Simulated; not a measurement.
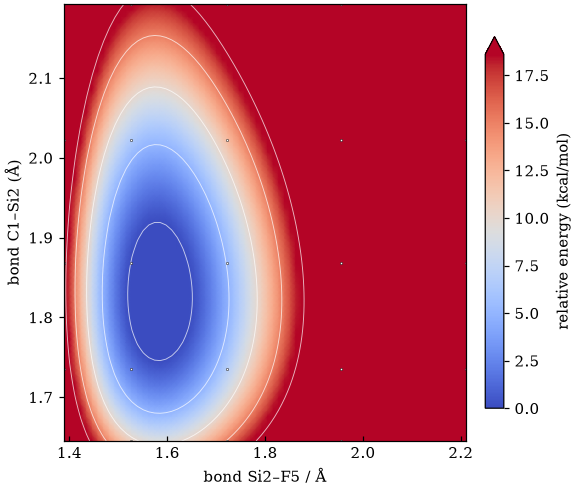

CH₃F₃Si, SMILES C[Si](F)(F)F. Two internal coordinates are moved rigidly from the geometry relaxed at PBE0-D4/def2-TZVP, all others fixed. Coordinates scanned: (1) bond Si2–F5; (2) bond C1–Si2. Grid: 5 × 5 points. Energies: kcal/mol, counted from the lowest grid point. The calculation used an electronic-structure code, RKS r2SCAN-D4/def2-TZVPP.

In the figure: a smooth colour map with a few white contour lines, dots at the grid points, one colour for all values above the top of the scale. Between grid points the surface is interpolated.

Estimate the position of the minimum and the force constants in these coordinates.

The interpolated minimum is at bond Si2–F5 ≈ 1.583 Å, bond C1–Si2 ≈ 1.826 Å. The curvatures there are about 40 eV/Å² and 22 eV/Å², with a cross term of about 0.7 eV/Å². Round the minimum the two coordinates are nearly uncoupled. (1 eV is 23.1 kcal/mol.)

Run times: 25 timed runs behind this (r2SCAN-D4/def2-TZVPP; inputs of 8 atoms) took 2.4 to 4 s of wall time each (median 2.7 s), on 4 threads (processor not recorded). The program was a development build.
